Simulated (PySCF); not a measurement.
**C$_{7}$H$_{18}$N$_{2}$ (SMILES CCN(C)NC(C)(C)C): density, localisation and related maps**

```xyz
27

C     2.7899   -1.2628   -0.2426
C     1.7751   -0.4964   -1.0950
N     0.8946    0.4146   -0.3758
C     1.5944    1.4928    0.2908
N     0.0238   -0.3171    0.4711
C    -1.3980   -0.0269    0.2999
C    -1.7733   -0.3835   -1.1396
C    -1.7745    1.4366    0.5790
C    -2.1411   -0.9392    1.2792
H     3.3174   -1.9830   -0.8627
H     3.5222   -0.5920    0.2011
H     2.2751   -1.7996    0.5505
H     2.2958    0.0918   -1.8556
H     1.1230   -1.2116   -1.5999
H     2.1855    1.1569    1.1577
H     2.2645    1.9696   -0.4229
H     0.8761    2.2351    0.6367
H     0.2941   -0.2389    1.4509
H    -1.1890    0.2191   -1.8291
H    -2.8299   -0.1995   -1.3139
H    -1.5617   -1.4323   -1.3284
H    -1.4501    1.7345    1.5753
H    -1.3119    2.0891   -0.1567
H    -2.8530    1.5624    0.5201
H    -1.8351   -1.9713    1.1304
H    -1.9196   -0.6577    2.3071
H    -3.2141   -0.8645    1.1256
```

Geometry: GFN2-xTB.

These are results of PBE0/pcSseg-1, SCF density, gas phase, non-relativistic in PySCF 2.14.0, not measurements.

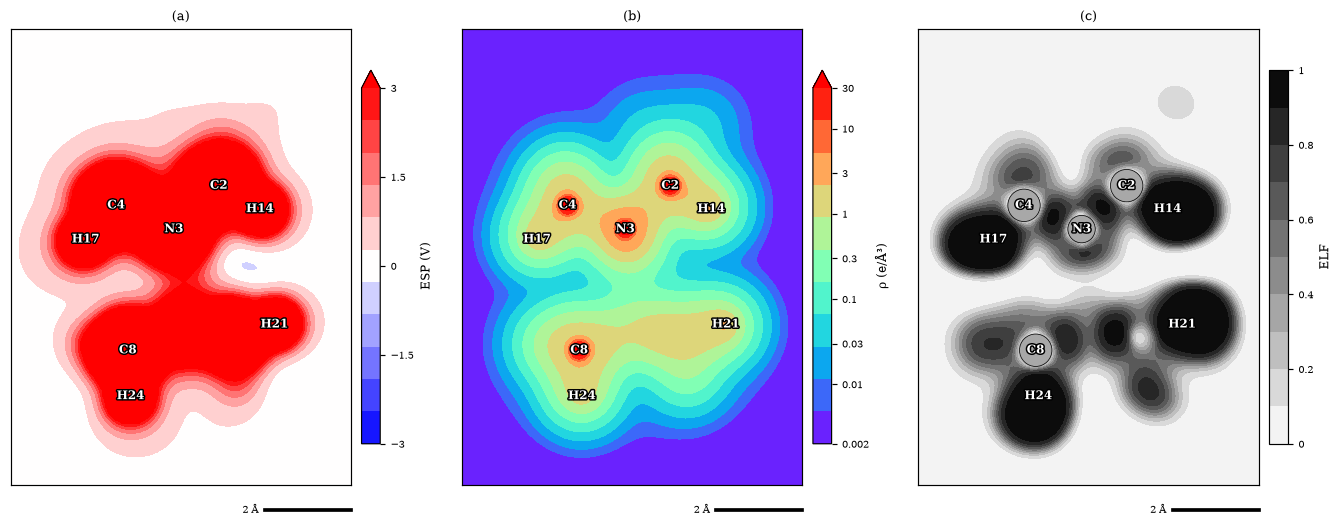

Figure 1. (a) molecular electrostatic potential; (b) electron density; (c) ELF on the plane of atoms C2, N3 and C4. Grey discs cover the atomic cores in the ELF map.

Interpret the plot.

Answer.
- The section cuts through C, N and H sites.
- C–N (1.45 Å): ρ at the midpoint is about 2 e/Å³; the ELF peaks at about 0.95 between the atoms: a shared electron pair.
- C–H (1.09 Å): the density is about 2 e/Å³ at the midpoint; the ELF climbs to about 1 towards the hydrogen, as it does in any bond to H; a covalent bond by its length.
- In this plane, outside the dense part of the molecule, the potential is most negative (−0.3 V) near H14.

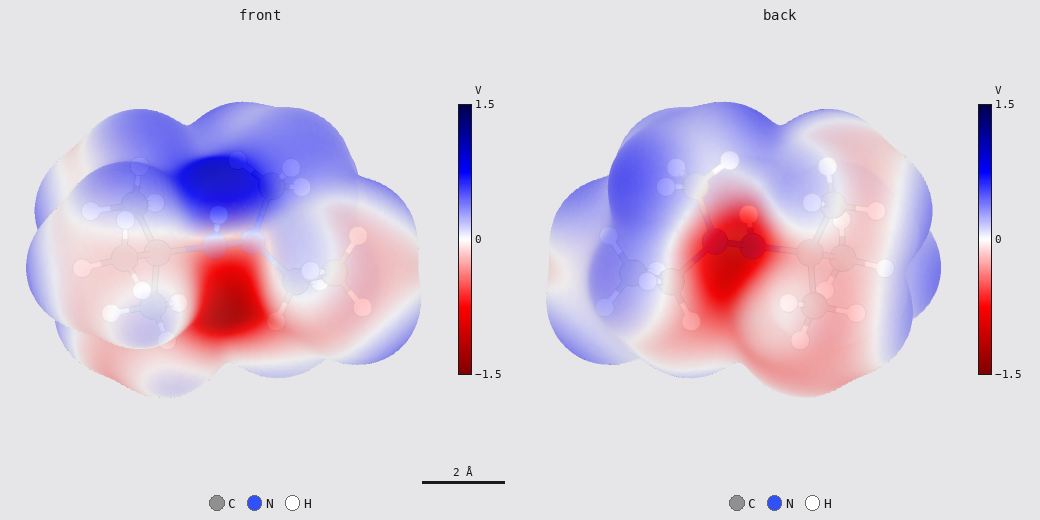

Figure 2. The electrostatic potential painted on the density surface at 0.001 e/bohr³, seen from the front and from behind; red is negative and blue positive.

Where is the surface potential most negative and most positive?

Answer. The most negative region (about −1.1 V) lies over N5, the most positive (about +0.9 V) over H18. N5 is a likely acceptor of a hydrogen bond.

What dipole moment does the calculation give?

Answer. Its dipole moment is 1.01 D.

The PBE0/pcSseg-1 NMR shielding run behind this (27 atoms in its input) needed 67 s on one thread of Arm Neoverse V1, with a peak memory of 1.2 GiB. The host was shared with other jobs, which can slow a run.
